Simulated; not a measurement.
**Black phosphorene bilayer (AB) in a perpendicular field**

Aim: how the black phosphorene bilayer (AB) screens a field along its normal, and what the field does to its bands. A positive field points along +c.

Calculated with an electronic-structure code; plane-wave DFT, PBEsol-D3(BJ), built-in PAW, in the first sound run; inputs show where later runs differ.

## Step 1: The structure

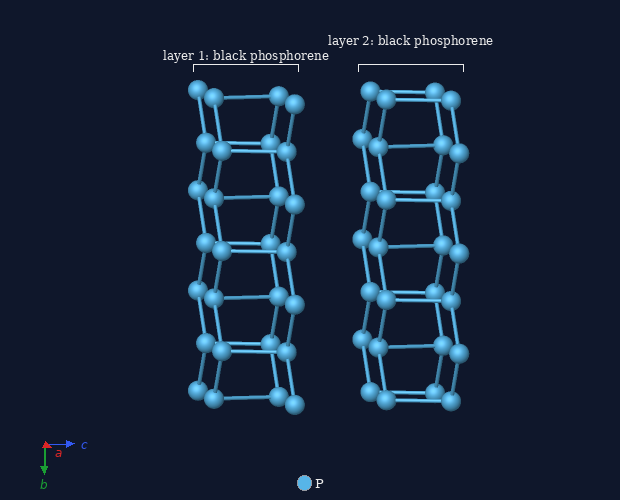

Start, viewed from the side, with the c axis across the page; phosphorus blue. 2×3×1 cells are drawn. Some periodic images of atoms are drawn too.

The cell holds 8 atoms: 8 P. Cell: a = 4.620 Å, b = 3.300 Å, c = 25.680 Å, α = 90.0°, β = 90.0°, γ = 90.0°. Regions: layer 1: black phosphorene, 4 atoms (4 P); layer 2: black phosphorene, 4 atoms (4 P). Vacuum lies along c.

## Step 2: Relaxing the slab

The starting cell is a guess, so the in-plane lattice and the atoms are relaxed first, with the slab cut off from its images along the normal. The program lengthens the vector along the normal by itself, so c and the volume that it reports differ from the typed ones.

input.yaml reads:

```yaml
crystal:
  lattice:
    - [4.62, 0.0, 0.0]
    - [0.0, 3.3, 0.0]
    - [0.0, 0.0, 25.68]
  atoms:
    - { symbol: P, position: [0.09, 0.0, 0.3504672897] }
    - { symbol: P, position: [0.41, 0.5, 0.3543613707] }
    - { symbol: P, position: [0.91, 0.0, 0.437694704] }
    - { symbol: P, position: [0.59, 0.5, 0.4338006231] }
    - { symbol: P, position: [0.09, 0.5, 0.562305296] }
    - { symbol: P, position: [0.41, 0.0, 0.5661993769] }
    - { symbol: P, position: [0.91, 0.5, 0.6495327103] }
    - { symbol: P, position: [0.59, 0.0, 0.6456386293] }
  periodic: [true, true, false]
kpoints:
  mp_grid: { grid: [8, 10, 1] }
hamiltonian:
  xc: pbesol
  dispersion: d3bj
scf:
  occupations: { method: fermi_dirac, width: 0.05 }
  convergence: { dr2_threshold: 1.0e-09 }
relax:
  f_tol: 0.004
  max_steps: 90
  cell: {}
output:
  write_potential: true
  write_density: true
  volumetric_format: npy
```

On the command line:

```
dft run input.yaml --threads 2 --pin off --max-ram 3072MiB --backend cpu --events-out ev --progress --plain --runs-dir out
```

Numbers of over 12 decimals in the logs are rounded to 6 here.

What it wrote:

```text
Warning: crystal.periodic: the lattice vector that does not repeat stood 0.000° off the slab's normal, 25.680 Å along it as the deck builds it. The run solves the slab on a vector along the normal, 39.160 Å long, with every atom where it was (on the deck's vector they left 18.00 Å outside them, and the widest stretch free of ions among them is 3.20 Å). A fractional position that the run reports is one of the run's ce [...]
Warning: relax.cell: scf.convergence.dr2_threshold = 1e-9 eV is looser than the 2.55932515685e-10 eV advised for a relaxation that steers and ends on the stress (1e-10 eV for each atom of the cell: 8, times the square of relax.cell.stress_2d_tol = 0.05 N/m over 17.7 Å (the atoms' height at the walk's start and 5 Å past either face), 2.828e-2 GPa, over a crystal's default 0.05). What an SCF threshold leaves in a stress goes as its square root, and in the free energy as the threshold itself, and one threshold admits the most on a small cell: [figures from the program's tests cut] Set scf.convergence.dr2_threshold to 2.55932515685e-10 eV or tighter. [rest of the remark cut]
crystal.periodic: the lattice vector that does not repeat stood 0.000° off the slab's normal, 25.680 Å along it as the deck builds it. The run solves the slab on a vector along the normal, 39.160 Å long, with every atom where it was (on the deck's vector they left 18.00 Å outside them, and the widest stretch free of ions among them is 3.20 Å). A fractional position that the run reports is one of the run's cell, which [...]
Engine: dft, x86_64-unknown-linux-gnu
Pseudopotentials: kind: paw
Pseudopotential: P, paw, valence charge 5, recommended cutoff 420 eV (normal), P.paw
Functional definition: PBEsol
  exchange = pbesol_x
  correlation = pbesol_c
Crystal: 8 atoms, lattice volume = 597.033 Å³
Basis set: ecut = 420 eV, 11791 PW (Γ), exchange–correlation on 64×48×540 points (8 copies of the dense FFT grid, shifted against one another)
Bands: 28, of which v1, the nominal top of the filled ones, is band 20 counted from 1 (19 counted from 0)
Symmetry: 4 space group operations
Space group: P21/m (ITA 11), of the structure as read, at distance tolerance 8.4e-5 Å
k-points: 30 of 80
Non-local potential: P, projectors of the file, l = 0: 2, l = 1: 2, l = 2: 2
PAW form: soft (Blöchl's): semilocal exchange-correlation on the pseudo side does not see the compensation charge
PAW frozen core: P, regenerated for the run's functional, and the local potential with it (the file was generated under x = pbe(κ = 0.804, μ = 0.219515), c = pbe(β = 0.066725))
PAW one-centre angular grid: P, 110 points (default); XC on 64 Gauss nodes
Initial density: superposition of atomic densities (neutral atoms: chi_scale 0, normalization atom), corrected by the library's trained network
Initial wavefunctions: pseudopotential atomic-orbital guess
Functional: x = pbesol(κ = 0.804, μ = 0.123457), c = pbesol(β = 0.046)
SCF iter   1: F=—  HF=-5921.487895 eV  |F-HF|=—  |Δ(HF+E_count)|=         —  Δρ=1.96e-3  dr2=1.12e-1  ethr=1.77e-3  ⟨swp⟩=12.6  Hψ=7018  notcnv=0  defer=2
preconditioner: auto → LDOS  [insulator: Δε(μ)=0.272 eV  Ē_g=8.688 eV  σ=0.050 eV  W_gap=0.88  n_scr=46 (ndim 8)  ℏωp=9.6 eV  f_vac=0.696  D(μ)=0.09/eV (n_scr^D=2)  ε∞_Penn≈2.2  β→1.0]
SCF iter   2: F=—  HF=-5921.592199 eV  |F-HF|=—  |Δ(HF+E_count)|=   1.04e-1  Δρ=3.67e-3  dr2=1.03e0  ethr=2.80e-4  ⟨swp⟩=5.7  Hψ=2671  notcnv=0  defer=43  recentre
preconditioner: auto → Resta (q_TF=auto, 1.739 Å⁻¹)  ε∞=2.2  [insulator: Δε(μ)=0.321 eV  Ē_g=8.704 eV  σ=0.050 eV  W_gap=0.92  n_scr=46 (ndim 8)  ℏωp=9.6 eV  f_vac=0.693  D(μ)=0.06/eV (n_scr^D=0)  ε∞_Penn≈2.2  vacuum switching on, ρ_ref=5.5e-3 e/Å³  β→0.5]
SCF iter   3: F=—  HF=-5921.474485 eV  |F-HF|=—  |Δ(HF+E_count)|=   1.18e-1  Δρ=8.96e-4  dr2=1.22e-2  ethr=2.80e-4  ⟨swp⟩=4.8  Hψ=1963  notcnv=0  defer=43
SCF iter   4: F=—  HF=-5921.472664 eV  |F-HF|=—  |Δ(HF+E_count)|=   1.82e-3  Δρ=1.40e-4  dr2=1.01e-4  ethr=3.04e-5  ⟨swp⟩=3.0  Hψ=1672  notcnv=0  defer=43
SCF iter   5: F=—  HF=-5921.472720 eV  |F-HF|=—  |Δ(HF+E_count)|=   5.66e-5  Δρ=4.94e-5  dr2=1.01e-5  ethr=2.52e-7  ⟨swp⟩=2.9  Hψ=1815  notcnv=0  defer=43
SCF iter   6: F=—  HF=-5921.472714 eV  |F-HF|=—  |Δ(HF+E_count)|=   6.65e-6  Δρ=8.83e-6  dr2=1.02e-6  ethr=2.52e-8  ⟨swp⟩=3.0  Hψ=1766  notcnv=0  defer=43
SCF iter   7: F=—  HF=-5921.472743 eV  |F-HF|=—  |Δ(HF+E_count)|=   2.97e-5  Δρ=3.53e-6  dr2=1.06e-7  ethr=2.55e-9  ⟨swp⟩=3.0  Hψ=1540  notcnv=0  defer=42
SCF iter   8: F=—  HF=-5921.472743 eV  |F-HF|=—  |Δ(HF+E_count)|=   6.03e-8  Δρ=1.15e-6  dr2=9.87e-9  ethr=2.65e-10  ⟨swp⟩=3.3  Hψ=1763  notcnv=0  defer=42
SCF iter   9: F=-5921.472743 eV  HF=-5921.472743 eV  |F-HF|=4.33e-10  |Δ(HF+E_count)|=   1.47e-8  Δρ=1.92e-7  dr2=4.38e-10  ethr=2.50e-12  ⟨swp⟩=11.7  Hψ=6936  notcnv=0
SCF 1 converged in 9 iterations: F = -5921.472743 eV  dr2 = 4.38e-10
  greatest PAW one-centre occupation: 0.812 electrons in one spin orbital (limit 2), on the P atom at site 6 (counted from 0), in its partial waves of l = 0
relax step   1: F+E_penalty+E_count = -5921.47274335 eV  Δ(F+E_penalty+E_count) = +0.000e0 eV  max|allowed force component| = 1.158e0 eV/Å  Δτ_max = 0.0000 Å  P = -4.605 N/m  Ω = 597.033 Å³  fix = [c, alpha, beta]  reactions: c +0.000 N/m; beta +0.000 N/m/rad  (9 SCF iters, accepted)
Crystal: 8 atoms, lattice volume = 570.817 Å³
Basis set: ecut = 420 eV, 11167 PW (Γ), exchange–correlation on 64×48×540 points (8 copies of the dense FFT grid, shifted against one another)
Initial density: handed on by an earlier stage of this run
Initial wavefunctions: those handed on with the density
iter 1 solved again at ethr=5.18e-4 eV; its pass at ethr=3.10e-3 eV (dr2=2.07e-1 eV) is discarded
SCF iter   1: F=—  HF=-5921.851942 eV  |F-HF|=—  |Δ(HF+E_count)|=         —  Δρ=6.63e-3  dr2=2.09e-1  ethr=5.18e-4  ⟨swp⟩=2.4  Hψ=8122  notcnv=0
preconditioner: auto → LDOS  [insulator: Δε(μ)=0.157 eV  Ē_g=8.868 eV  σ=0.050 eV  W_gap=0.66  n_scr=46 (ndim 8)  ℏωp=9.8 eV  f_vac=0.700  D(μ)=0.26/eV (n_scr^D=2)  ε∞_Penn≈2.2  β→1.0]
SCF iter   2: F=—  HF=-5921.830988 eV  |F-HF|=—  |Δ(HF+E_count)|=   2.10e-2  Δρ=2.78e-3  dr2=1.68e-1  ethr=5.18e-4  ⟨swp⟩=4.3  Hψ=2222  notcnv=0
SCF iter   3: F=—  HF=-5921.804137 eV  |F-HF|=—  |Δ(HF+E_count)|=   2.69e-2  Δρ=1.24e-3  dr2=8.46e-2  ethr=4.21e-4  ⟨swp⟩=4.3  Hψ=1985  notcnv=0  defer=26
SCF iter   4: F=—  HF=-5921.794533 eV  |F-HF|=—  |Δ(HF+E_count)|=   9.60e-3  Δρ=4.11e-4  dr2=2.88e-3  ethr=2.12e-4  ⟨swp⟩=3.3  Hψ=1431  notcnv=0  defer=34
[...]
relax step   6: F+E_penalty+E_count = -5921.98060916 eV  Δ(F+E_penalty+E_count) = +6.345e-2 eV  max|allowed force component| = 4.265e-1 eV/Å  Δτ_max = 0.0838 Å  P = -2.053 N/m  Ω = 538.664 Å³  energy of the carried Pulay correction = +3.058e-3 eV  fix = [c, alpha, beta]  (9 SCF iters, rejected (line search))
relax step   7: F+E_penalty+E_count = -5922.06465487 eV  Δ(F+E_penalty+E_count) = -2.059e-2 eV  max|allowed force component| = 6.167e-2 eV/Å  Δτ_max = 0.0310 Å  P = -0.051 N/m  Ω = 530.261 Å³  energy of the carried Pulay correction = +3.524e-3 eV  fix = [c, alpha, beta]  reactions: c -0.000 N/m; beta +0.000 N/m/rad  (9 SCF iters, accepted)
relax step   8: F+E_penalty+E_count = -5922.07225842 eV  Δ(F+E_penalty+E_count) = -7.604e-3 eV  max|allowed force component| = 7.481e-2 eV/Å  Δτ_max = 0.0252 Å  P = +0.058 N/m  Ω = 521.017 Å³  energy of the carried Pulay correction = +4.045e-3 eV  fix = [c, alpha, beta]  reactions: c +0.000 N/m; beta -0.000 N/m/rad  (8 SCF iters, accepted)
relax step   9: F+E_penalty+E_count = -5922.07278635 eV  Δ(F+E_penalty+E_count) = -5.279e-4 eV  max|allowed force component| = 5.428e-2 eV/Å  Δτ_max = 0.0215 Å  P = -0.165 N/m  Ω = 517.681 Å³  energy of the carried Pulay correction = +4.235e-3 eV  fix = [c, alpha, beta]  reactions: c +0.000 N/m; beta +0.000 N/m/rad  (8 SCF iters, accepted)
relax step  10: F+E_penalty+E_count = -5922.07356052 eV  Δ(F+E_penalty+E_count) = -7.742e-4 eV  max|allowed force component| = 3.240e-2 eV/Å  Δτ_max = 0.0144 Å  P = -0.049 N/m  Ω = 519.108 Å³  energy of the carried Pulay correction = +4.154e-3 eV  fix = [c, alpha, beta]  reactions: c -0.000 N/m; beta +0.000 N/m/rad  (8 SCF iters, accepted)
relax step  11: F+E_penalty+E_count = -5922.07371748 eV  Δ(F+E_penalty+E_count) = -1.570e-4 eV  max|allowed force component| = 7.401e-3 eV/Å  Δτ_max = 0.0077 Å  P = -0.024 N/m  Ω = 518.568 Å³  energy of the carried Pulay correction = +4.185e-3 eV  fix = [c, alpha, beta]  reactions: c -0.000 N/m; beta +0.000 N/m/rad  (7 SCF iters, accepted)
relax step  12: F+E_penalty+E_count = -5922.07373582 eV  Δ(F+E_penalty+E_count) = -1.834e-5 eV  max|allowed force component| = 3.145e-3 eV/Å  Δτ_max = 0.0051 Å  P = -0.009 N/m  Ω = 518.484 Å³  energy of the carried Pulay correction = +4.189e-3 eV  fix = [c, alpha, beta]  reactions: c -0.000 N/m; beta +0.000 N/m/rad  (7 SCF iters, accepted)
Basis set: ecut = 420 eV, 10213 PW (Γ), exchange–correlation on 54×48×540 points (8 copies of the dense FFT grid, shifted against one another)
Initial wavefunctions: pseudopotential atomic-orbital guess (no wavefunctions were taken with the density)
iter 1 solved again at ethr=4.92e-7 eV; its pass at ethr=3.10e-3 eV (dr2=1.97e-4 eV) is discarded
SCF iter   1: F=—  HF=-5922.071965 eV  |F-HF|=—  |Δ(HF+E_count)|=         —  Δρ=4.52e-5  dr2=9.14e-7  ethr=4.92e-7  ⟨swp⟩=5.5  Hψ=11494  notcnv=0
preconditioner: auto → LDOS  [insulator: Δε(μ)=0.131 eV  Ē_g=9.075 eV  σ=0.050 eV  W_gap=0.57  n_scr=44 (ndim 8)  ℏωp=10.3 eV  f_vac=0.705  D(μ)=0.61/eV (n_scr^D=4)  ε∞_Penn≈2.3  β→1.0]
SCF iter   2: F=—  HF=-5922.072023 eV  |F-HF|=—  |Δ(HF+E_count)|=   5.74e-5  Δρ=1.79e-6  dr2=4.42e-8  ethr=2.29e-9  ⟨swp⟩=3.6  Hψ=2213  notcnv=0
SCF iter   3: F=—  HF=-5922.072023 eV  |F-HF|=—  |Δ(HF+E_count)|=   2.18e-8  Δρ=2.40e-6  dr2=1.25e-7  ethr=1.11e-10  ⟨swp⟩=3.8  Hψ=2259  notcnv=0
SCF iter   4: F=-5922.072023 eV  HF=-5922.072023 eV  |F-HF|=7.77e-10  |Δ(HF+E_count)|=   2.63e-8  Δρ=2.07e-7  dr2=9.56e-10  ethr=2.50e-12  ⟨swp⟩=16.4  Hψ=9524  notcnv=0
SCF 13 converged in 4 iterations: F = -5922.072023 eV  dr2 = 9.56e-10
relax step  13: F+E_penalty+E_count = -5922.07202280 eV  Δ(F+E_penalty+E_count) = +1.713e-3 eV  max|allowed force component| = 2.850e-3 eV/Å  Δτ_max = 0.0000 Å  P = -0.025 N/m  Ω = 518.484 Å³  fix = [c, alpha, beta]  reactions: c +0.000 N/m; beta +0.000 N/m/rad  stress off target by 3.25e-2 N/m on what of the cell is left free  SCF on the basis re-selected at this cell (its energy is not comparable with the rows above)  (4 SCF iters)
basis re-selected at this cell: Δ(F+E_penalty+E_count) = +1.713e-3 eV, ΔP = -0.016 N/m vs the last step (what re-selecting the basis moved, of the pressure what is left beyond the Pulay correction that the steps carried, after the strain that the cell walked since its last selection, with what the two solves' SCF thresholds leave and, on support functions, any second-order correction that the steps lacked; it is no measure of the basis error at this ecutwfc). The dense FFT grid was sized anew with the basis: this SCF ran on 27×24×270 points, the steps before it on 32×24×270, so part of this shift can come from that change (see relax.cell in the input reference). [rest of the remark cut]
SCF converged after 4 iterations
Free energy (F): -5922.072023 eV
Harris-Foulkes:  -5922.072023 eV  (|F-HF|=7.77e-10)
Internal energy: -5922.066703 eV  (E = F + TS)
E sigma→0 (E₀):  -5922.069363 eV
Entropy (-TS):   -0.005319 eV (-0.665 meV/atom)
Fermi energy:    -4.372344 eV
--- Per-component energies (eV) ---
  E_band       = -448.732875
  E_kinetic    = 565.786386
  E_local      = -72745.065992  (includes V_loc(G=0)·N_el)
  E_nonlocal   = 272.836923
  E_hartree    = 36003.164005
  E_xc         = -489.436818
  E_vxc        = -487.426739  (∫ρ·V_xc dr)
  E_paw        = -4432.961953  (= ΣΔE_a)
  E_vpaw       = -61.186849  (= ΣTr[D̂ρ^β])
  E_aug_tail   = 0.000025  (compensation charges beyond the density's cutoff)
  E_ewald      = 34905.348553
  E_disp       = -2.106602  (pairwise vdW)
  E_core_change = 0.368769  (= ΣΔE_core)
  E_smearing   = -0.005319  (= −TS)
  E_closure    = 0.000000  (closes the sum)
  Σ components = -5922.072023   (vs F -5922.072023, Δ=0.00e0)
--- Forces (eV/Å), atoms counted from 1 ---
  atom   1  P     -0.00034411    -0.00000000    -0.00127144
  atom   2  P      0.00122703     0.00000000     0.00021752
  atom   3  P     -0.00284951     0.00000000     0.00152618
  atom   4  P      0.00019920    -0.00000000     0.00049862
  atom   5  P      0.00284951    -0.00000000    -0.00152618
  atom   6  P     -0.00019920     0.00000000    -0.00049862
  atom   7  P      0.00034411     0.00000000     0.00127144
  atom   8  P     -0.00122703    -0.00000000    -0.00021752
  max |Σ_I F_I| component: 5.42e-20 eV/Å
--- 2D stress c σ (N/m, compression-positive) ---
       -0.032476      -0.000000      -0.000000
       -0.000000      -0.016770      -0.000000
       -0.000000      -0.000000      -0.000000
  P = ½ c Tr σ = -0.0246 N/m
--- Band table (eV; the first three rows and the last of 30) ---
  k-point 0: bands = [... 16 lower, -7.0459, -6.6589, -5.2054, -4.7526, -4.0890, -3.9152, -3.3794, -3.3586, ... 4 higher]
  k-point 1: bands = [... 16 lower, -7.1266, -7.1057, -5.0924, -4.6391, -4.2618, -3.2593, -2.9911, -2.5493, ... 4 higher]
  k-point 2: bands = [... 16 lower, -6.9757, -6.8598, -5.1982, -4.9436, -4.3067, -3.1390, -2.7769, -2.5309, ... 4 higher]
  k-point 29: bands = [... 16 lower, -6.8193, -6.8193, -6.8134, -6.8134, -2.5045, -2.5045, -2.4993, -2.4993, ... 4 higher]
  the weakly bound empty levels are not read free of the cell's end (no_gap_told)
--- Relaxed structure (12 steps of the walk, 11 accepted, 1 SCFs on fresh bases) ---
  F+E_penalty+E_count = -5922.07202280 eV   max|allowed force component| = 2.850e-3 eV/Å   (the final SCF, on the basis selected at the relaxed cell)
  cell:  # Å, volume = 518.4844 Å³
    - [3.994888, 0.0, 0]
    - [0.0, 3.314274, 0.0]
    - [0, 0.0, 39.160000]
  atoms:
    - { symbol: P, position: [0.066177, 0.0, 0.237008] }
    - { symbol: P, position: [0.434727, 0.500000, 0.237019] }
    - { symbol: P, position: [0.936558, 0.0, 0.292795] }
    - { symbol: P, position: [0.564471, 0.500000, 0.292809] }
    - { symbol: P, position: [0.063442, 0.500000, 0.362976] }
    - { symbol: P, position: [0.435529, 0.0, 0.362962] }
    - { symbol: P, position: [0.933823, 0.500000, 0.418764] }
    - { symbol: P, position: [0.565273, 0.0, 0.418752] }
```

Wall time 5.8 min (2 threads of Intel Xeon Platinum 8375C at 2.90GHz (Ice Lake), shared host); peak memory 0.97 GiB; 11 min of CPU time.

Relaxation path:

```csv
step,energy less that of the first step (eV),largest force component (eV/Å),volume (Å³)
1,0.0000,1.1583,597.03
2,-0.3211,0.3984,570.82
3,-0.5028,0.2158,557.12
4,-0.5409,0.2155,545.34
5,-0.5713,0.1352,534.32
6,-0.5079,0.4265,538.66
7,-0.5919,0.0617,530.26
8,-0.5995,0.0748,521.02
9,-0.6000,0.0543,517.68
10,-0.6008,0.0324,519.11
11,-0.6010,0.0074,518.57
12,-0.6010,0.0031,518.48
13*,-0.5993,0.0029,518.48
```

Relaxation steps marked * repeat the geometry before them on a plane-wave basis chosen anew for their cell, so energy and pressure can jump there. Relaxation step 6 was tried and not accepted.

Forces are held to the 4 operations that the run works with; a distortion that breaks them can't arise in this run.

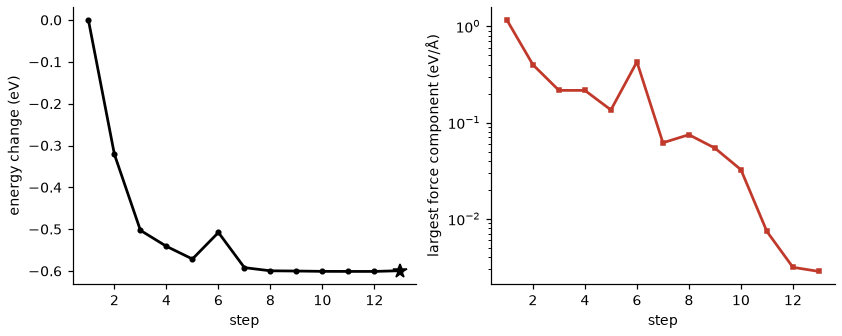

Energy and largest force along the relaxation. Stars mark steps on a basis chosen anew.

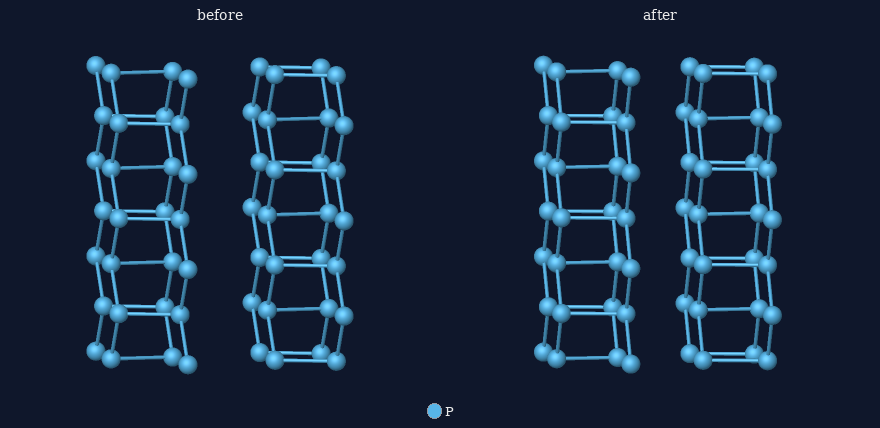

The structure before and after the relaxation, drawn at the same scale.

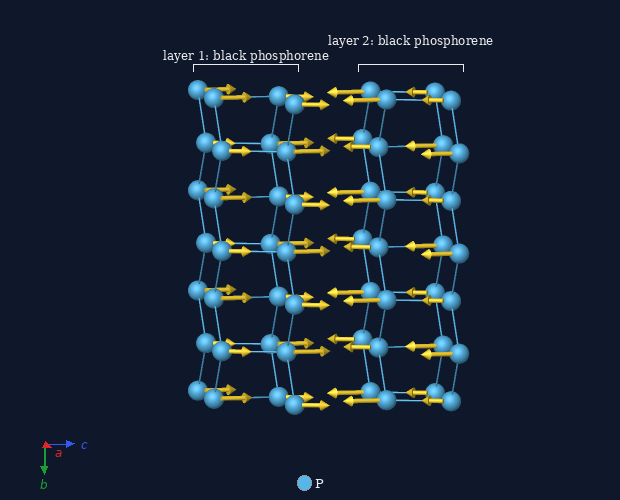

Displacements in the relaxation, exaggerated, measured against the changing cell; the longest in the cell stands for 0.34 Å. 2×3×1 cells are drawn. Some periodic images of atoms are drawn too.

```csv
cell as run,before,after,change
a (Å),4.620,3.995,-13.5 %
b (Å),3.300,3.314,+0.4 %
```

The atoms that moved most (Å, along periodic axes as changes of fractional coordinates times the final cell, across vacuum about the mean position):

```csv
atom,dx,dy,dz,length
P6,0.102,0.000,-0.326,0.342
P4,-0.102,0.000,0.326,0.342
P7,0.095,0.000,-0.281,0.297
P1,-0.095,0.000,0.281,0.297
P3,0.106,0.000,0.226,0.250
P5,-0.106,0.000,-0.226,0.250
P2,0.099,0.000,0.182,0.207
P8,-0.099,0.000,-0.182,0.207
```

Final coordinates:

```cif
data_structure
_symmetry_space_group_name_H-M 'P 1'
_symmetry_Int_Tables_number 1
_cell_length_a 3.9949
_cell_length_b 3.3143
_cell_length_c 39.1600
_cell_angle_alpha 90.000
_cell_angle_beta 90.000
_cell_angle_gamma 90.000
_cell_volume 518.48
loop_
_atom_site_label
_atom_site_type_symbol
_atom_site_fract_x
_atom_site_fract_y
_atom_site_fract_z
_atom_site_occupancy
P1 P 0.06618 0.00000 0.23701 1
P2 P 0.43473 0.50000 0.23702 1
P3 P 0.93656 0.00000 0.29280 1
P4 P 0.56447 0.50000 0.29281 1
P5 P 0.06344 0.50000 0.36298 1
P6 P 0.43553 0.00000 0.36296 1
P7 P 0.93382 0.50000 0.41876 1
P8 P 0.56527 0.00000 0.41875 1
```

Numbers from this step:

- energy at zero smearing: -5922.0694 eV

The lattice constant a goes from 4.620 to 3.995 Å.

[end of part 1 of 4]

[Logs are printed without paths, hosts, clocks, repeated set-up lines and the standing remarks that a program may print on its own settings, such as how far it seeks lower states.]

[Hosts, paths, dates, database ids (printed as entryN), source tags and the programs' standing remarks are cut or masked in the printed files.]

[Maps of the electrostatic potential energy from the program leave out the sawtooth potential of an applied field or a dipole correction, so their vacuum need not be flat; planar profiles and work functions include it.]
